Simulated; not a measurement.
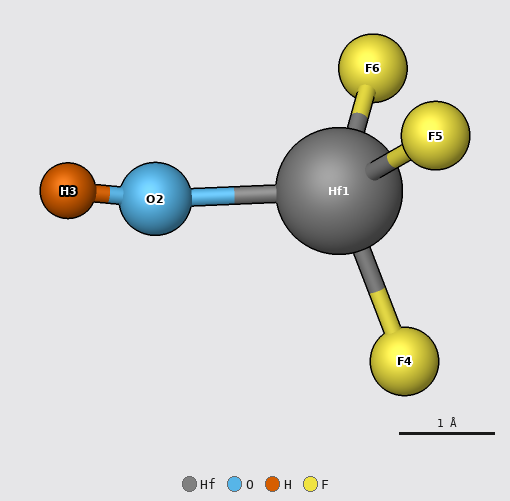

*The starting structure (ball-and-stick view, seen on its broad side; atoms are numbered from 1 in the order of the input). Sticks mark near contacts.*

Bond lengths as drawn: F–Hf 1.87 to 1.97 Å, Hf–O 1.94 Å and H–O 0.96 Å.

## Run report: HfHOF3, molecular dynamics (part 1 of 4)

- system: HfHOF3
- method: RKS PBE0/def2-SVP

It belongs to a series of runs on one base structure; here: dynamics from the last frame of an earlier run. Figures and captions count atoms from 1; the log counts them from 0 in places.

## Input file
```yaml
crystal:
  periodic: [false, false, false]
  atoms:
    - { symbol: Hf, position_ang: [-0.087063, -0.021533, -0.040243] }
    - { symbol: O, position_ang: [-0.316353, -0.2508, 1.874016] }
    - { symbol: H, position_ang: [-0.588528, -0.219284, 2.789444] }
    - { symbol: F, position_ang: [1.836075, 0.087667, -0.448567] }
    - { symbol: F, position_ang: [-0.864331, 1.479908, -0.88936] }
    - { symbol: F, position_ang: [-0.959527, -1.469865, -0.836459] }
basis:
  gaussian: { orbitals: def2-SVP }
hamiltonian:
  xc: pbe0
md:
  timestep: 1.0
  n_steps: 166
  ensemble: nve
  temperature: 1500.0
  initial_velocities: maxwell_boltzmann
  seed: 496992
```

Launch command:
```bash
dft run input.yaml --threads 2 --pin off --max-ram 3072MiB --backend cpu --events-out ev --progress --plain --runs-dir out
```

## The program's output
```
Engine: dft, x86_64-unknown-linux-gnu
Functional definition: PBE0
  parameter a = 0.25
  parameter kappa = 0.804
  parameter beta = 0.06672455060314922
  exchange = (1 - a)*pbe_x(kappa = kappa, mu = beta*pi^2/3) + a*exact_x
  correlation = pbe_c(beta = beta)
946 factors; integrals over basis functions are off by at most 4.1e-4 eV
mean field evaluation 1: about -11501.2431 eV, gradient 7.6e1 eV
mean field evaluation 2: about -11464.5790 eV, gradient 1.6e2 eV
mean field evaluation 4: about -11510.8602 eV, gradient 6.4e0 eV
mean field evaluation 8: about -11510.9764 eV, gradient 3.4e-1 eV
mean field evaluation 16: about -11510.9766 eV, gradient 2.2e-5 eV
mean field -11510.97663383 eV, -423.0205888731 hartree, gradient 2.1e-5 eV, S^2 0.000000; 0 other end points of the search recorded, 0 dependent functions left out
the calculation of the forces begins
reference -11510.97668820 eV, -423.0205908709 hartree; 24, 24 occupied and 69, 69 virtual orbitals, 946 factors
md step     0: t =     0.00 fs  T =  1500.0 K  F+E_penalty+E_count = -11510.97663383 eV  E_kin = 0.775560 eV  conserved = -11510.20107384 eV  (27 SCF iters)
these checks for a lower state are left out or cut short: starts, cluster_reference, orbital_swaps, neighbouring_geometries, increment
946 factors; integrals over basis functions are off by at most 4.1e-4 eV
mean field -11510.96077830 eV, -423.0200061931 hartree, gradient 1.2e-5 eV, S^2 0.000000; 0 other end points of the search recorded, 0 dependent functions left out
the calculation of the forces begins
reference -11510.96083292 eV, -423.0200082004 hartree; 24, 24 occupied and 69, 69 virtual orbitals, 946 factors
md step     1: t =     1.00 fs  T =  1474.2 K  F+E_penalty+E_count = -11510.96077830 eV  E_kin = 0.762196 eV  conserved = -11510.19858204 eV  (29 SCF iters)
[... from here on the SCF iterations and repeated set-up lines of each step are left out, up to the last step ...]
md step     2: t =     2.00 fs  T =  1434.1 K  F+E_penalty+E_count = -11510.93822454 eV  E_kin = 0.741483 eV  conserved = -11510.19674125 eV  (31 SCF iters)
md step     3: t =     3.00 fs  T =  1416.4 K  F+E_penalty+E_count = -11510.93197463 eV  E_kin = 0.732313 eV  conserved = -11510.19966189 eV  (30 SCF iters)
md step     4: t =     4.00 fs  T =  1363.7 K  F+E_penalty+E_count = -11510.90531121 eV  E_kin = 0.705086 eV  conserved = -11510.20022502 eV  (31 SCF iters)
md step     5: t =     5.00 fs  T =  1260.6 K  F+E_penalty+E_count = -11510.84948470 eV  E_kin = 0.651771 eV  conserved = -11510.19771375 eV  (31 SCF iters)
md step     6: t =     6.00 fs  T =  1167.3 K  F+E_penalty+E_count = -11510.79999900 eV  E_kin = 0.603533 eV  conserved = -11510.19646582 eV  (30 SCF iters)
md step     7: t =     7.00 fs  T =  1117.0 K  F+E_penalty+E_count = -11510.77551510 eV  E_kin = 0.577519 eV  conserved = -11510.19799607 eV  (31 SCF iters)
md step     8: t =     8.00 fs  T =  1070.3 K  F+E_penalty+E_count = -11510.75331262 eV  E_kin = 0.553390 eV  conserved = -11510.19992286 eV  (30 SCF iters)
md step     9: t =     9.00 fs  T =   984.4 K  F+E_penalty+E_count = -11510.70711782 eV  E_kin = 0.508980 eV  conserved = -11510.19813741 eV  (30 SCF iters)
md step    10: t =    10.00 fs  T =   902.5 K  F+E_penalty+E_count = -11510.66220183 eV  E_kin = 0.466624 eV  conserved = -11510.19557754 eV  (31 SCF iters)
md step    11: t =    11.00 fs  T =   876.3 K  F+E_penalty+E_count = -11510.65115222 eV  E_kin = 0.453094 eV  conserved = -11510.19805774 eV  (30 SCF iters)
md step    12: t =    12.00 fs  T =   857.2 K  F+E_penalty+E_count = -11510.64279328 eV  E_kin = 0.443196 eV  conserved = -11510.19959752 eV  (31 SCF iters)
md step    13: t =    13.00 fs  T =   807.4 K  F+E_penalty+E_count = -11510.61498939 eV  E_kin = 0.417437 eV  conserved = -11510.19755209 eV  (30 SCF iters)
md step    14: t =    14.00 fs  T =   772.6 K  F+E_penalty+E_count = -11510.59548555 eV  E_kin = 0.399473 eV  conserved = -11510.19601209 eV  (31 SCF iters)
md step    15: t =    15.00 fs  T =   792.5 K  F+E_penalty+E_count = -11510.60696993 eV  E_kin = 0.409762 eV  conserved = -11510.19720805 eV  (31 SCF iters)
md step    16: t =    16.00 fs  T =   835.7 K  F+E_penalty+E_count = -11510.63163560 eV  E_kin = 0.432066 eV  conserved = -11510.19956975 eV  (30 SCF iters)
md step    17: t =    17.00 fs  T =   846.8 K  F+E_penalty+E_count = -11510.63669533 eV  E_kin = 0.437830 eV  conserved = -11510.19886582 eV  (29 SCF iters)
md step    18: t =    18.00 fs  T =   847.2 K  F+E_penalty+E_count = -11510.63393590 eV  E_kin = 0.438062 eV  conserved = -11510.19587391 eV  (30 SCF iters)
md step    19: t =    19.00 fs  T =   898.5 K  F+E_penalty+E_count = -11510.66211450 eV  E_kin = 0.464564 eV  conserved = -11510.19755049 eV  (30 SCF iters)
md step    20: t =    20.00 fs  T =   966.6 K  F+E_penalty+E_count = -11510.69980920 eV  E_kin = 0.499791 eV  conserved = -11510.20001848 eV  (31 SCF iters)
md step    21: t =    21.00 fs  T =   993.7 K  F+E_penalty+E_count = -11510.71231055 eV  E_kin = 0.513759 eV  conserved = -11510.19855120 eV  (30 SCF iters)
md step    22: t =    22.00 fs  T =  1008.0 K  F+E_penalty+E_count = -11510.71782163 eV  E_kin = 0.521192 eV  conserved = -11510.19662952 eV  (30 SCF iters)
md step    23: t =    23.00 fs  T =  1057.6 K  F+E_penalty+E_count = -11510.74406477 eV  E_kin = 0.546801 eV  conserved = -11510.19726398 eV  (30 SCF iters)
md step    24: t =    24.00 fs  T =  1125.5 K  F+E_penalty+E_count = -11510.78162899 eV  E_kin = 0.581906 eV  conserved = -11510.19972327 eV  (30 SCF iters)
md step    25: t =    25.00 fs  T =  1153.0 K  F+E_penalty+E_count = -11510.79608403 eV  E_kin = 0.596129 eV  conserved = -11510.19995544 eV  (31 SCF iters)
md step    26: t =    26.00 fs  T =  1142.1 K  F+E_penalty+E_count = -11510.78731113 eV  E_kin = 0.590508 eV  conserved = -11510.19680290 eV  (30 SCF iters)
md step    27: t =    27.00 fs  T =  1160.6 K  F+E_penalty+E_count = -11510.79744691 eV  E_kin = 0.600069 eV  conserved = -11510.19737796 eV  (30 SCF iters)
md step    28: t =    28.00 fs  T =  1196.7 K  F+E_penalty+E_count = -11510.81917498 eV  E_kin = 0.618761 eV  conserved = -11510.20041405 eV  (30 SCF iters)
md step    29: t =    29.00 fs  T =  1182.8 K  F+E_penalty+E_count = -11510.81110884 eV  E_kin = 0.611578 eV  conserved = -11510.19953134 eV  (31 SCF iters)
md step    30: t =    30.00 fs  T =  1132.4 K  F+E_penalty+E_count = -11510.78273974 eV  E_kin = 0.585499 eV  conserved = -11510.19724100 eV  (30 SCF iters)
md step    31: t =    31.00 fs  T =  1101.6 K  F+E_penalty+E_count = -11510.76680939 eV  E_kin = 0.569561 eV  conserved = -11510.19724858 eV  (31 SCF iters)
md step    32: t =    32.00 fs  T =  1090.6 K  F+E_penalty+E_count = -11510.76344294 eV  E_kin = 0.563875 eV  conserved = -11510.19956746 eV  (31 SCF iters)
md step    33: t =    33.00 fs  T =  1043.6 K  F+E_penalty+E_count = -11510.74002163 eV  E_kin = 0.539566 eV  conserved = -11510.20045609 eV  (30 SCF iters)
md step    34: t =    34.00 fs  T =   948.1 K  F+E_penalty+E_count = -11510.68756420 eV  E_kin = 0.490201 eV  conserved = -11510.19736357 eV  (30 SCF iters)
md step    35: t =    35.00 fs  T =   873.7 K  F+E_penalty+E_count = -11510.64855888 eV  E_kin = 0.451724 eV  conserved = -11510.19683439 eV  (30 SCF iters)
md step    36: t =    36.00 fs  T =   832.0 K  F+E_penalty+E_count = -11510.63018089 eV  E_kin = 0.430189 eV  conserved = -11510.19999215 eV  (30 SCF iters)
md step    37: t =    37.00 fs  T =   756.9 K  F+E_penalty+E_count = -11510.59088455 eV  E_kin = 0.391325 eV  conserved = -11510.19955999 eV  (28 SCF iters)
md step    38: t =    38.00 fs  T =   652.2 K  F+E_penalty+E_count = -11510.53414091 eV  E_kin = 0.337206 eV  conserved = -11510.19693505 eV  (31 SCF iters)
md step    39: t =    39.00 fs  T =   582.0 K  F+E_penalty+E_count = -11510.49721634 eV  E_kin = 0.300900 eV  conserved = -11510.19631610 eV  (30 SCF iters)
md step    40: t =    40.00 fs  T =   563.1 K  F+E_penalty+E_count = -11510.48948706 eV  E_kin = 0.291142 eV  conserved = -11510.19834489 eV  (30 SCF iters)
md step    41: t =    41.00 fs  T =   546.1 K  F+E_penalty+E_count = -11510.48200180 eV  E_kin = 0.282332 eV  conserved = -11510.19966960 eV  (32 SCF iters)
md step    42: t =    42.00 fs  T =   507.0 K  F+E_penalty+E_count = -11510.45903712 eV  E_kin = 0.262137 eV  conserved = -11510.19690061 eV  (31 SCF iters)
md step    43: t =    43.00 fs  T =   509.0 K  F+E_penalty+E_count = -11510.45890725 eV  E_kin = 0.263199 eV  conserved = -11510.19570833 eV  (31 SCF iters)
md step    44: t =    44.00 fs  T =   575.1 K  F+E_penalty+E_count = -11510.49644838 eV  E_kin = 0.297326 eV  conserved = -11510.19912259 eV  (31 SCF iters)
md step    45: t =    45.00 fs  T =   632.3 K  F+E_penalty+E_count = -11510.52652084 eV  E_kin = 0.326913 eV  conserved = -11510.19960766 eV  (31 SCF iters)
md step    46: t =    46.00 fs  T =   661.0 K  F+E_penalty+E_count = -11510.53912489 eV  E_kin = 0.341767 eV  conserved = -11510.19735755 eV  (31 SCF iters)
md step    47: t =    47.00 fs  T =   712.0 K  F+E_penalty+E_count = -11510.56489640 eV  E_kin = 0.368138 eV  conserved = -11510.19675851 eV  (31 SCF iters)
md step    48: t =    48.00 fs  T =   799.5 K  F+E_penalty+E_count = -11510.61227688 eV  E_kin = 0.413365 eV  conserved = -11510.19891202 eV  (31 SCF iters)
md step    49: t =    49.00 fs  T =   867.9 K  F+E_penalty+E_count = -11510.64956736 eV  E_kin = 0.448727 eV  conserved = -11510.20084033 eV  (31 SCF iters)
md step    50: t =    50.00 fs  T =   875.9 K  F+E_penalty+E_count = -11510.65147146 eV  E_kin = 0.452889 eV  conserved = -11510.19858240 eV  (31 SCF iters)
md step    51: t =    51.00 fs  T =   875.9 K  F+E_penalty+E_count = -11510.64954436 eV  E_kin = 0.452862 eV  conserved = -11510.19668229 eV  (31 SCF iters)
md step    52: t =    52.00 fs  T =   904.8 K  F+E_penalty+E_count = -11510.66755698 eV  E_kin = 0.467813 eV  conserved = -11510.19974362 eV  (31 SCF iters)
md step    53: t =    53.00 fs  T =   899.7 K  F+E_penalty+E_count = -11510.66570267 eV  E_kin = 0.465184 eV  conserved = -11510.20051820 eV  (31 SCF iters)
md step    54: t =    54.00 fs  T =   836.9 K  F+E_penalty+E_count = -11510.63068813 eV  E_kin = 0.432694 eV  conserved = -11510.19799420 eV  (32 SCF iters)
md step    55: t =    55.00 fs  T =   774.2 K  F+E_penalty+E_count = -11510.59699104 eV  E_kin = 0.400302 eV  conserved = -11510.19668855 eV  (31 SCF iters)
md step    56: t =    56.00 fs  T =   745.5 K  F+E_penalty+E_count = -11510.58373405 eV  E_kin = 0.385476 eV  conserved = -11510.19825776 eV  (30 SCF iters)
md step    57: t =    57.00 fs  T =   711.2 K  F+E_penalty+E_count = -11510.56795625 eV  E_kin = 0.367738 eV  conserved = -11510.20021821 eV  (31 SCF iters)
md step    58: t =    58.00 fs  T =   630.0 K  F+E_penalty+E_count = -11510.52398202 eV  E_kin = 0.325719 eV  conserved = -11510.19826311 eV  (31 SCF iters)
md step    59: t =    59.00 fs  T =   550.6 K  F+E_penalty+E_count = -11510.48038607 eV  E_kin = 0.284672 eV  conserved = -11510.19571363 eV  (31 SCF iters)
md step    60: t =    60.00 fs  T =   524.9 K  F+E_penalty+E_count = -11510.46983210 eV  E_kin = 0.271375 eV  conserved = -11510.19845689 eV  (31 SCF iters)
md step    61: t =    61.00 fs  T =   498.1 K  F+E_penalty+E_count = -11510.45734492 eV  E_kin = 0.257521 eV  conserved = -11510.19982438 eV  (31 SCF iters)
md step    62: t =    62.00 fs  T =   434.7 K  F+E_penalty+E_count = -11510.42224660 eV  E_kin = 0.224738 eV  conserved = -11510.19750838 eV  (32 SCF iters)
md step    63: t =    63.00 fs  T =   386.4 K  F+E_penalty+E_count = -11510.39581064 eV  E_kin = 0.199809 eV  conserved = -11510.19600195 eV  (32 SCF iters)
md step    64: t =    64.00 fs  T =   392.1 K  F+E_penalty+E_count = -11510.40017172 eV  E_kin = 0.202727 eV  conserved = -11510.19744512 eV  (31 SCF iters)
md step    65: t =    65.00 fs  T =   414.7 K  F+E_penalty+E_count = -11510.41415614 eV  E_kin = 0.214404 eV  conserved = -11510.19975217 eV  (31 SCF iters)
md step    66: t =    66.00 fs  T =   402.9 K  F+E_penalty+E_count = -11510.40670063 eV  E_kin = 0.208333 eV  conserved = -11510.19836760 eV  (30 SCF iters)
md step    67: t =    67.00 fs  T =   393.2 K  F+E_penalty+E_count = -11510.39883744 eV  E_kin = 0.203313 eV  conserved = -11510.19552491 eV  (31 SCF iters)
md step    68: t =    68.00 fs  T =   442.6 K  F+E_penalty+E_count = -11510.42684780 eV  E_kin = 0.228819 eV  conserved = -11510.19802853 eV  (31 SCF iters)
md step    69: t =    69.00 fs  T =   500.9 K  F+E_penalty+E_count = -11510.45889341 eV  E_kin = 0.258979 eV  conserved = -11510.19991464 eV  (31 SCF iters)
md step    70: t =    70.00 fs  T =   521.8 K  F+E_penalty+E_count = -11510.46760247 eV  E_kin = 0.269802 eV  conserved = -11510.19780071 eV  (31 SCF iters)
md step    71: t =    71.00 fs  T =   550.8 K  F+E_penalty+E_count = -11510.48093148 eV  E_kin = 0.284809 eV  conserved = -11510.19612282 eV  (31 SCF iters)
md step    72: t =    72.00 fs  T =   630.4 K  F+E_penalty+E_count = -11510.52338149 eV  E_kin = 0.325961 eV  conserved = -11510.19742088 eV  (30 SCF iters)
md step    73: t =    73.00 fs  T =   727.1 K  F+E_penalty+E_count = -11510.57582945 eV  E_kin = 0.375916 eV  conserved = -11510.19991388 eV  (31 SCF iters)
md step    74: t =    74.00 fs  T =   783.8 K  F+E_penalty+E_count = -11510.60421143 eV  E_kin = 0.405270 eV  conserved = -11510.19894136 eV  (31 SCF iters)
md step    75: t =    75.00 fs  T =   828.2 K  F+E_penalty+E_count = -11510.62412463 eV  E_kin = 0.428202 eV  conserved = -11510.19592236 eV  (31 SCF iters)
md step    76: t =    76.00 fs  T =   920.7 K  F+E_penalty+E_count = -11510.67421805 eV  E_kin = 0.476060 eV  conserved = -11510.19815844 eV  (28 SCF iters)
md step    77: t =    77.00 fs  T =  1016.6 K  F+E_penalty+E_count = -11510.72602781 eV  E_kin = 0.525608 eV  conserved = -11510.20042023 eV  (31 SCF iters)
md step    78: t =    78.00 fs  T =  1061.3 K  F+E_penalty+E_count = -11510.74724644 eV  E_kin = 0.548713 eV  conserved = -11510.19853334 eV  (30 SCF iters)
md step    79: t =    79.00 fs  T =  1093.7 K  F+E_penalty+E_count = -11510.76220725 eV  E_kin = 0.565467 eV  conserved = -11510.19674009 eV  (31 SCF iters)
md step    80: t =    80.00 fs  T =  1158.9 K  F+E_penalty+E_count = -11510.79703480 eV  E_kin = 0.599197 eV  conserved = -11510.19783813 eV  (31 SCF iters)
md step    81: t =    81.00 fs  T =  1228.7 K  F+E_penalty+E_count = -11510.83565495 eV  E_kin = 0.635283 eV  conserved = -11510.20037221 eV  (30 SCF iters)
md step    82: t =    82.00 fs  T =  1244.5 K  F+E_penalty+E_count = -11510.84326268 eV  E_kin = 0.643478 eV  conserved = -11510.19978452 eV  (30 SCF iters)
md step    83: t =    83.00 fs  T =  1226.4 K  F+E_penalty+E_count = -11510.83071157 eV  E_kin = 0.634119 eV  conserved = -11510.19659295 eV  (30 SCF iters)
md step    84: t =    84.00 fs  T =  1240.5 K  F+E_penalty+E_count = -11510.83964995 eV  E_kin = 0.641383 eV  conserved = -11510.19826703 eV  (30 SCF iters)
md step    85: t =    85.00 fs  T =  1253.9 K  F+E_penalty+E_count = -11510.84909853 eV  E_kin = 0.648336 eV  conserved = -11510.20076241 eV  (30 SCF iters)
md step    86: t =    86.00 fs  T =  1209.1 K  F+E_penalty+E_count = -11510.82423173 eV  E_kin = 0.625160 eV  conserved = -11510.19907138 eV  (30 SCF iters)
md step    87: t =    87.00 fs  T =  1140.2 K  F+E_penalty+E_count = -11510.78651921 eV  E_kin = 0.589554 eV  conserved = -11510.19696475 eV  (30 SCF iters)
md step    88: t =    88.00 fs  T =  1100.9 K  F+E_penalty+E_count = -11510.76673665 eV  E_kin = 0.569201 eV  conserved = -11510.19753603 eV  (30 SCF iters)
md step    89: t =    89.00 fs  T =  1077.2 K  F+E_penalty+E_count = -11510.75682684 eV  E_kin = 0.556976 eV  conserved = -11510.19985111 eV  (30 SCF iters)
md step    90: t =    90.00 fs  T =  1016.1 K  F+E_penalty+E_count = -11510.72499762 eV  E_kin = 0.525349 eV  conserved = -11510.19964875 eV  (30 SCF iters)
md step    91: t =    91.00 fs  T =   930.8 K  F+E_penalty+E_count = -11510.67748943 eV  E_kin = 0.481286 eV  conserved = -11510.19620379 eV  (30 SCF iters)
md step    92: t =    92.00 fs  T =   896.6 K  F+E_penalty+E_count = -11510.66047711 eV  E_kin = 0.463602 eV  conserved = -11510.19687479 eV  (31 SCF iters)
md step    93: t =    93.00 fs  T =   902.1 K  F+E_penalty+E_count = -11510.66604428 eV  E_kin = 0.466430 eV  conserved = -11510.19961455 eV  (30 SCF iters)
md step    94: t =    94.00 fs  T =   886.4 K  F+E_penalty+E_count = -11510.65668762 eV  E_kin = 0.458279 eV  conserved = -11510.19840895 eV  (30 SCF iters)
md step    95: t =    95.00 fs  T =   870.7 K  F+E_penalty+E_count = -11510.64635046 eV  E_kin = 0.450165 eV  conserved = -11510.19618505 eV  (29 SCF iters)
md step    96: t =    96.00 fs  T =   909.5 K  F+E_penalty+E_count = -11510.66668634 eV  E_kin = 0.470234 eV  conserved = -11510.19645218 eV  (30 SCF iters)
md step    97: t =    97.00 fs  T =   995.4 K  F+E_penalty+E_count = -11510.71360749 eV  E_kin = 0.514649 eV  conserved = -11510.19895828 eV  (32 SCF iters)
```

Timing: the PBE0/def2-SVP dynamics run behind this (6 atoms in its input) needed 5.2 min of wall time on 2 threads of Intel Xeon Platinum 8488C (Sapphire Rapids), with a peak memory of 0.21 GiB. The host was shared with other jobs. The program was a development build.
